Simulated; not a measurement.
# Molecular dynamics, with input and output: WHO₂F₃ (part 2 of 3)

Continued. System: WHO₂F₃. Method: RKS r2SCAN-d3bj/def2-SVP. The geometry comes from this level: PBE0-D4/def2-TZVP.

Geometry of the input (Å):
```
O  -1.6469  -0.5751  0.7655
W  -0.3466  0.1166  -0.0317
O  1.0801  -0.9513  0.5035
F  -0.2787  -0.7048  -1.7010
F  -1.0538  1.5424  -0.9893
F  0.2875  1.4546  1.0967
H  2.0196  -0.9503  0.3107
```

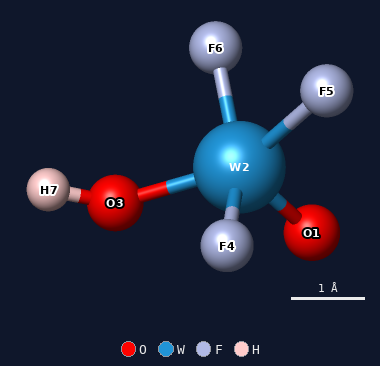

*The geometry at step 18 of the log (ball-and-stick view, seen at a tilt; atoms are numbered from 1 in the order of the input).*

Trajectory as extended XYZ, continued
```
7
Properties=species:S:1:pos:R:3:forces:R:3 step=3 time_fs=1.5 energy=-14079.80832 temperature=647.7
O    -1.6539   -0.5882    0.7699   -0.1045  -0.0037   0.0637
W    -0.3459    0.1157   -0.0311   -0.4796   0.1923  -0.2818
O     1.0799   -0.9491    0.5121    2.2076  -0.2442  -0.3214
F    -0.2802   -0.7040   -1.7029    0.0315  -0.1424  -0.3032
F    -1.0593    1.5625   -0.9986    0.0902  -0.2122   0.1282
F     0.2917    1.4520    1.0901    0.1570   0.4001   0.3300
H     2.0707   -0.9571    0.3185   -1.9021   0.0100   0.3844
7
Properties=species:S:1:pos:R:3:forces:R:3 step=4 time_fs=2.0 energy=-14079.78552 temperature=613.1
O    -1.6563   -0.5926    0.7715    0.1016   0.1191  -0.0586
W    -0.3457    0.1154   -0.0309   -0.7263   0.1831  -0.2999
O     1.0804   -0.9484    0.5149    2.4943  -0.2483  -0.3951
F    -0.2807   -0.7038   -1.7036    0.0357  -0.1220  -0.2708
F    -1.0611    1.5691   -1.0017    0.1723  -0.3891   0.2420
F     0.2932    1.4513    1.0880    0.1570   0.4265   0.3465
H     2.0806   -0.9594    0.3226   -2.2345   0.0307   0.4359
7
Properties=species:S:1:pos:R:3:forces:R:3 step=5 time_fs=2.5 energy=-14079.77137 temperature=591.5
O    -1.6587   -0.5970    0.7730    0.3032   0.2401  -0.1782
W    -0.3456    0.1151   -0.0307   -0.9604   0.1673  -0.3138
O     1.0813   -0.9477    0.5176    2.5592  -0.2430  -0.4312
F    -0.2811   -0.7036   -1.7043    0.0400  -0.1010  -0.2356
F    -1.0629    1.5758   -1.0047    0.2507  -0.5596   0.3514
F     0.2947    1.4505    1.0859    0.1559   0.4494   0.3608
H     2.0851   -0.9616    0.3277   -2.3485   0.0468   0.4466
7
Properties=species:S:1:pos:R:3:forces:R:3 step=6 time_fs=3.0 energy=-14079.76874 temperature=587.2
O    -1.6610   -0.6013    0.7745    0.4985   0.3584  -0.2942
W    -0.3454    0.1148   -0.0305   -1.1801   0.1460  -0.3243
O     1.0825   -0.9471    0.5202    2.4064  -0.2264  -0.4325
F    -0.2816   -0.7035   -1.7051    0.0444  -0.0797  -0.1977
F    -1.0647    1.5823   -1.0077    0.3253  -0.7235   0.4565
F     0.2962    1.4499    1.0839    0.1538   0.4687   0.3729
H     2.0841   -0.9637    0.3340   -2.2482   0.0565   0.4193
7
Properties=species:S:1:pos:R:3:forces:R:3 step=7 time_fs=3.5 energy=-14079.77537 temperature=596.8
O    -1.6633   -0.6056    0.7759    0.6860   0.4731  -0.4055
W    -0.3452    0.1145   -0.0303   -1.3840   0.1204  -0.3320
O     1.0842   -0.9466    0.5228    2.0325  -0.1975  -0.3997
F    -0.2820   -0.7033   -1.7059    0.0488  -0.0581  -0.1575
F    -1.0664    1.5888   -1.0107    0.3959  -0.8807   0.5570
F     0.2977    1.4493    1.0819    0.1505   0.4844   0.3827
H     2.0776   -0.9657    0.3412   -1.9298   0.0584   0.3550
7
Properties=species:S:1:pos:R:3:forces:R:3 step=8 time_fs=4.0 energy=-14079.78437 temperature=609.8
O    -1.6655   -0.6098    0.7773    0.8642   0.5833  -0.5113
W    -0.3451    0.1142   -0.0301   -1.5708   0.0920  -0.3380
O     1.0861   -0.9460    0.5254    1.4306  -0.1557  -0.3326
F    -0.2825   -0.7031   -1.7067    0.0533  -0.0365  -0.1155
F    -1.0681    1.5951   -1.0136    0.4625  -1.0308   0.6527
F     0.2992    1.4488    1.0800    0.1461   0.4966   0.3905
H     2.0665   -0.9675    0.3493   -1.3858   0.0511   0.2542
7
Properties=species:S:1:pos:R:3:forces:R:3 step=9 time_fs=4.5 energy=-14079.78600 temperature=611.3
O    -1.6675   -0.6139    0.7786    1.0314   0.6880  -0.6107
W    -0.3450    0.1139   -0.0299   -1.7396   0.0623  -0.3432
O     1.0882   -0.9455    0.5279    0.6041  -0.1013  -0.2326
F    -0.2829   -0.7030   -1.7075    0.0576  -0.0149  -0.0723
F    -1.0697    1.6013   -1.0164    0.5249  -1.1733   0.7434
F     0.3008    1.4483    1.0781    0.1407   0.5057   0.3963
H     2.0521   -0.9692    0.3579   -0.6191   0.0336   0.1190
7
Properties=species:S:1:pos:R:3:forces:R:3 step=10 time_fs=5.0 energy=-14079.77123 temperature=588.1
O    -1.6694   -0.6179    0.7799    1.1863   0.7865  -0.7027
W    -0.3449    0.1136   -0.0297   -1.8900   0.0327  -0.3485
O     1.0904   -0.9450    0.5303   -0.4074  -0.0361  -0.1070
F    -0.2834   -0.7028   -1.7083    0.0617   0.0062  -0.0289
F    -1.0713    1.6074   -1.0191    0.5829  -1.3078   0.8288
F     0.3024    1.4479    1.0763    0.1344   0.5123   0.4005
H     2.0362   -0.9708    0.3669    0.3320   0.0062  -0.0421
7
Properties=species:S:1:pos:R:3:forces:R:3 step=11 time_fs=5.5 energy=-14079.73700 temperature=535.8
O    -1.6710   -0.6218    0.7810    1.3275   0.8779  -0.7866
W    -0.3448    0.1133   -0.0295   -2.0218   0.0051  -0.3550
O     1.0926   -0.9445    0.5327   -1.4980   0.0351   0.0264
F    -0.2838   -0.7027   -1.7091    0.0656   0.0267   0.0136
F    -1.0728    1.6133   -1.0217    0.6365  -1.4337   0.9084
F     0.3040    1.4475    1.0745    0.1273   0.5173   0.4034
H     2.0212   -0.9724    0.3758    1.3630  -0.0284  -0.2102
7
Properties=species:S:1:pos:R:3:forces:R:3 step=12 time_fs=6.0 energy=-14079.69060 temperature=465.5
O    -1.6725   -0.6256    0.7820    1.4536   0.9614  -0.8616
W    -0.3447    0.1131   -0.0293   -2.1354  -0.0191  -0.3636
O     1.0945   -0.9440    0.5352   -2.4811   0.1036   0.1381
F    -0.2842   -0.7025   -1.7100    0.0690   0.0464   0.0541
F    -1.0742    1.6190   -1.0241    0.6855  -1.5504   0.9820
F     0.3056    1.4473    1.0728    0.1196   0.5215   0.4055
H     2.0093   -0.9741    0.3841    2.2888  -0.0633  -0.3545
7
Properties=species:S:1:pos:R:3:forces:R:3 step=13 time_fs=6.5 energy=-14079.64819 temperature=401.5
O    -1.6738   -0.6292    0.7829    1.5637   1.0364  -0.9271
W    -0.3447    0.1128   -0.0292   -2.2313  -0.0384  -0.3751
O     1.0961   -0.9435    0.5376   -3.1249   0.1571   0.1941
F    -0.2847   -0.7023   -1.7108    0.0719   0.0648   0.0914
F    -1.0755    1.6246   -1.0265    0.7300  -1.6576   1.0491
F     0.3072    1.4471    1.0711    0.1115   0.5260   0.4072
H     2.0030   -0.9760    0.3916    2.8792  -0.0884  -0.4397
7
Properties=species:S:1:pos:R:3:forces:R:3 step=14 time_fs=7.0 energy=-14079.62504 temperature=365.9
O    -1.6749   -0.6326    0.7836    1.6569   1.1024  -0.9826
W    -0.3447    0.1125   -0.0290   -2.3102  -0.0516  -0.3900
O     1.0972   -0.9429    0.5401   -3.2492   0.1839   0.1717
F    -0.2851   -0.7022   -1.7116    0.0743   0.0819   0.1247
F    -1.0767    1.6299   -1.0287    0.7699  -1.7550   1.1098
F     0.3088    1.4469    1.0695    0.1032   0.5313   0.4088
H     2.0035   -0.9780    0.3981    2.9552  -0.0929  -0.4424
7
Properties=species:S:1:pos:R:3:forces:R:3 step=15 time_fs=7.5 energy=-14079.62370 temperature=362.6
O    -1.6756   -0.6359    0.7842    1.7332   1.1593  -1.0281
W    -0.3448    0.1122   -0.0288   -2.3725  -0.0580  -0.4087
O     1.0978   -0.9423    0.5426   -2.8277   0.1782   0.0738
F    -0.2855   -0.7020   -1.7124    0.0762   0.0975   0.1540
F    -1.0778    1.6350   -1.0308    0.8053  -1.8429   1.1641
F     0.3105    1.4468    1.0680    0.0946   0.5374   0.4103
H     2.0112   -0.9803    0.4035    2.4909  -0.0714  -0.3653
7
Properties=species:S:1:pos:R:3:forces:R:3 step=16 time_fs=8.0 energy=-14079.63218 temperature=374.1
O    -1.6762   -0.6390    0.7846    1.7926   1.2070  -1.0636
W    -0.3448    0.1119   -0.0287   -2.4182  -0.0574  -0.4311
O     1.0979   -0.9417    0.5451   -2.0045   0.1434  -0.0723
F    -0.2858   -0.7018   -1.7132    0.0776   0.1116   0.1794
F    -1.0789    1.6398   -1.0328    0.8366  -1.9218   1.2124
F     0.3121    1.4468    1.0664    0.0859   0.5439   0.4115
H     2.0247   -0.9827    0.4080    1.6301  -0.0267  -0.2363
7
Properties=species:S:1:pos:R:3:forces:R:3 step=17 time_fs=8.5 energy=-14079.63398 temperature=376.0
O    -1.6764   -0.6420    0.7849    1.8359   1.2457  -1.0895
W    -0.3449    0.1116   -0.0285   -2.4472  -0.0498  -0.4569
O     1.0978   -0.9411    0.5477   -1.0081   0.0902  -0.2310
F    -0.2862   -0.7016   -1.7140    0.0787   0.1244   0.2017
F    -1.0798    1.6444   -1.0345    0.8640  -1.9927   1.2554
F     0.3138    1.4469    1.0650    0.0767   0.5500   0.4122
H     2.0422   -0.9852    0.4120    0.5999   0.0322  -0.0920
7
Properties=species:S:1:pos:R:3:forces:R:3 step=18 time_fs=9.0 energy=-14079.61948 temperature=353.8
O    -1.6764   -0.6447    0.7850    1.8637   1.2757  -1.1062
W    -0.3451    0.1113   -0.0284   -2.4590  -0.0356  -0.4857
O     1.0975   -0.9405    0.5501   -0.0441   0.0313  -0.3742
F    -0.2866   -0.7014   -1.7147    0.0796   0.1358   0.2218
F    -1.0806    1.6488   -1.0362    0.8878  -2.0564   1.2938
F     0.3155    1.4470    1.0636    0.0670   0.5548   0.4120
H     2.0611   -0.9876    0.4157   -0.3950   0.0944   0.0385
7
Properties=species:S:1:pos:R:3:forces:R:3 step=19 time_fs=9.5 energy=-14079.58978 temperature=308.7
O    -1.6761   -0.6473    0.7849    1.8768   1.2973  -1.1141
W    -0.3452    0.1110   -0.0282   -2.4537  -0.0149  -0.5172
O     1.0973   -0.9399    0.5526    0.7590  -0.0229  -0.4876
F    -0.2869   -0.7011   -1.7154    0.0804   0.1461   0.2406
F    -1.0813    1.6529   -1.0376    0.9083  -2.1140   1.3281
F     0.3172    1.4472    1.0622    0.0565   0.5572   0.4105
H     2.0791   -0.9898    0.4195   -1.2272   0.1513   0.1398
7
Properties=species:S:1:pos:R:3:forces:R:3 step=20 time_fs=10.0 energy=-14079.55336 temperature=253.4
O    -1.6755   -0.6496    0.7847    1.8757   1.3109  -1.1136
W    -0.3454    0.1107   -0.0281   -2.4313   0.0119  -0.5511
O     1.0971   -0.9392    0.5549    1.3458  -0.0657  -0.5681
F    -0.2873   -0.7009   -1.7161    0.0811   0.1553   0.2586
F    -1.0819    1.6567   -1.0389    0.9258  -2.1664   1.3590
F     0.3189    1.4475    1.0609    0.0453   0.5566   0.4075
H     2.0941   -0.9916    0.4237   -1.8424   0.1975   0.2077
7
Properties=species:S:1:pos:R:3:forces:R:3 step=21 time_fs=10.5 energy=-14079.52066 temperature=203.7
O    -1.6747   -0.6518    0.7843    1.8610   1.3165  -1.1050
W    -0.3457    0.1105   -0.0280   -2.3918   0.0447  -0.5871
O     1.0971   -0.9386    0.5572    1.7059  -0.0935  -0.6182
F    -0.2876   -0.7006   -1.7167    0.0818   0.1634   0.2762
F    -1.0823    1.6603   -1.0400    0.9405  -2.2141   1.3869
F     0.3206    1.4478    1.0596    0.0331   0.5525   0.4029
H     2.1048   -0.9930    0.4284   -2.2304   0.2304   0.2442
7
Properties=species:S:1:pos:R:3:forces:R:3 step=22 time_fs=11.0 energy=-14079.49998 temperature=172.1
O    -1.6735   -0.6538    0.7837    1.8328   1.3145  -1.0884
W    -0.3459    0.1102   -0.0279   -2.3355   0.0836  -0.6252
O     1.0974   -0.9380    0.5593    1.8453  -0.1045  -0.6419
F    -0.2879   -0.7003   -1.7173    0.0826   0.1706   0.2938
F    -1.0827    1.6636   -1.0410    0.9526  -2.2577   1.4122
F     0.3223    1.4483    1.0584    0.0200   0.5447   0.3965
H     2.1100   -0.9938    0.4336   -2.3978   0.2489   0.2530
7
Properties=species:S:1:pos:R:3:forces:R:3 step=23 time_fs=11.5 energy=-14079.49527 temperature=164.6
O    -1.6721   -0.6555    0.7830    1.7913   1.3048  -1.0640
W    -0.3462    0.1099   -0.0278   -2.2626   0.1286  -0.6654
O     1.0980   -0.9374    0.5614    1.7696  -0.0979  -0.6426
F    -0.2883   -0.6999   -1.7179    0.0835   0.1767   0.3114
F    -1.0829    1.6666   -1.0417    0.9623  -2.2975   1.4350
F     0.3240    1.4487    1.0573    0.0060   0.5329   0.3884
H     2.1096   -0.9940    0.4395   -2.3501   0.2524   0.2372
7
Properties=species:S:1:pos:R:3:forces:R:3 step=24 time_fs=12.0 energy=-14079.50533 temperature=179.6
O    -1.6704   -0.6571    0.7821    1.7366   1.2873  -1.0318
W    -0.3465    0.1096   -0.0277   -2.1733   0.1799  -0.7079
O     1.0988   -0.9368    0.5634    1.4768  -0.0732  -0.6219
F    -0.2886   -0.6996   -1.7184    0.0844   0.1819   0.3289
F    -1.0830    1.6693   -1.0423    0.9696  -2.3336   1.4554
F     0.3257    1.4493    1.0562   -0.0089   0.5174   0.3787
H     2.1035   -0.9936    0.4459   -2.0852   0.2404   0.1986
7
Properties=species:S:1:pos:R:3:forces:R:3 step=25 time_fs=12.5 energy=-14079.52407 temperature=207.7
O    -1.6684   -0.6585    0.7810    1.6686   1.2620  -0.9918
W    -0.3469    0.1093   -0.0276   -2.0679   0.2378  -0.7530
O     1.0999   -0.9362    0.5653    0.9590  -0.0307  -0.5806
F    -0.2888   -0.6992   -1.7189    0.0853   0.1859   0.3459
F    -1.0830    1.6717   -1.0427    0.9746  -2.3660   1.4735
F     0.3275    1.4499    1.0551   -0.0245   0.4984   0.3676
H     2.0925   -0.9927    0.4528   -1.5951   0.2126   0.1383
7
Properties=species:S:1:pos:R:3:forces:R:3 step=26 time_fs=13.0 energy=-14079.54183 temperature=234.1
O    -1.6662   -0.6597    0.7798    1.5872   1.2287  -0.9437
W    -0.3473    0.1090   -0.0275   -1.9469   0.3026  -0.8011
O     1.1011   -0.9357    0.5670    0.2147   0.0282  -0.5199
F    -0.2891   -0.6988   -1.7193    0.0862   0.1888   0.3621
F    -1.0828    1.6738   -1.0429    0.9770  -2.3942   1.4890
F     0.3292    1.4506    1.0541   -0.0407   0.4765   0.3554
H     2.0776   -0.9912    0.4600   -0.8775   0.1694   0.0583
7
Properties=species:S:1:pos:R:3:forces:R:3 step=27 time_fs=13.5 energy=-14079.54849 temperature=243.7
O    -1.6638   -0.6607    0.7785    1.4920   1.1871  -0.8874
W    -0.3477    0.1087   -0.0274   -1.8107   0.3747  -0.8528
O     1.1023   -0.9351    0.5688   -0.7292   0.0996  -0.4437
F    -0.2894   -0.6984   -1.7197    0.0870   0.1904   0.3768
F    -1.0826    1.6756   -1.0429    0.9770  -2.4181   1.5016
F     0.3309    1.4513    1.0532   -0.0574   0.4524   0.3423
H     2.0606   -0.9893    0.4674    0.0413   0.1138  -0.0368
7
Properties=species:S:1:pos:R:3:forces:R:3 step=28 time_fs=14.0 energy=-14079.53841 temperature=228.4
O    -1.6611   -0.6615    0.7770    1.3826   1.1368  -0.8226
W    -0.3481    0.1085   -0.0274   -1.6603   0.4548  -0.9085
O     1.1034   -0.9345    0.5704   -1.7862   0.1752  -0.3615
F    -0.2897   -0.6980   -1.7201    0.0876   0.1906   0.3890
F    -1.0822    1.6770   -1.0428    0.9744  -2.4368   1.5110
F     0.3326    1.4521    1.0522   -0.0743   0.4272   0.3289
H     2.0437   -0.9872    0.4746    1.0762   0.0522  -0.1363
7
Properties=species:S:1:pos:R:3:forces:R:3 step=29 time_fs=14.5 energy=-14079.51549 temperature=194.3
O    -1.6582   -0.6622    0.7754    1.2586   1.0777  -0.7492
W    -0.3485    0.1082   -0.0273   -1.4966   0.5434  -0.9688
O     1.1043   -0.9339    0.5720   -2.7887   0.2415  -0.2890
F    -0.2899   -0.6975   -1.7204    0.0880   0.1893   0.3980
F    -1.0816    1.6782   -1.0424    0.9690  -2.4498   1.5168
F     0.3342    1.4530    1.0514   -0.0911   0.4018   0.3156
H     2.0294   -0.9849    0.4816    2.0608  -0.0038  -0.2234
7
Properties=species:S:1:pos:R:3:forces:R:3 step=30 time_fs=15.0 energy=-14079.49368 temperature=162.2
O    -1.6552   -0.6626    0.7737    1.1197   1.0094  -0.6668
W    -0.3490    0.1079   -0.0273   -1.3211   0.6409  -1.0341
O     1.1047   -0.9332    0.5736   -3.5072   0.2827  -0.2452
F    -0.2901   -0.6970   -1.7206    0.0880   0.1862   0.4026
F    -1.0810    1.6791   -1.0419    0.9607  -2.4565   1.5184
F     0.3359    1.4539    1.0505   -0.1074   0.3773   0.3029
H     2.0200   -0.9826    0.4880    2.7673  -0.0401  -0.2778
7
Properties=species:S:1:pos:R:3:forces:R:3 step=31 time_fs=15.5 energy=-14079.48920 temperature=155.9
O    -1.6519   -0.6630    0.7719    0.9659   0.9321  -0.5756
W    -0.3495    0.1077   -0.0273   -1.1352   0.7476  -1.1045
O     1.1046   -0.9326    0.5751   -3.7349   0.2863  -0.2434
F    -0.2904   -0.6965   -1.7208    0.0877   0.1813   0.4022
F    -1.0802    1.6796   -1.0411    0.9496  -2.4563   1.5157
F     0.3376    1.4548    1.0497   -0.1231   0.3547   0.2911
H     2.0173   -0.9804    0.4938    2.9900  -0.0457  -0.2855
7
Properties=species:S:1:pos:R:3:forces:R:3 step=32 time_fs=16.0 energy=-14079.50808 temperature=184.1
O    -1.6485   -0.6632    0.7700    0.7978   0.8459  -0.4759
W    -0.3500    0.1075   -0.0273   -0.9399   0.8630  -1.1798
O     1.1039   -0.9318    0.5765   -3.3990   0.2498  -0.2829
F    -0.2906   -0.6960   -1.7210    0.0871   0.1745   0.3967
F    -1.0793    1.6799   -1.0402    0.9355  -2.4490   1.5084
F     0.3392    1.4558    1.0490   -0.1381   0.3342   0.2804
H     2.0217   -0.9784    0.4988    2.6566  -0.0185  -0.2469
```

Time and hardware: a run of the calculation behind this (7 atoms in its input) needed 3.1 min of wall time on 4 threads of Intel Xeon at 2.5 GHz. Launch command: `dft run in.yaml --threads 4 --pin off --events-out ev --progress --plain --max-ram 10444MiB`. The host was shared, so the time is rough. The program was a development build.
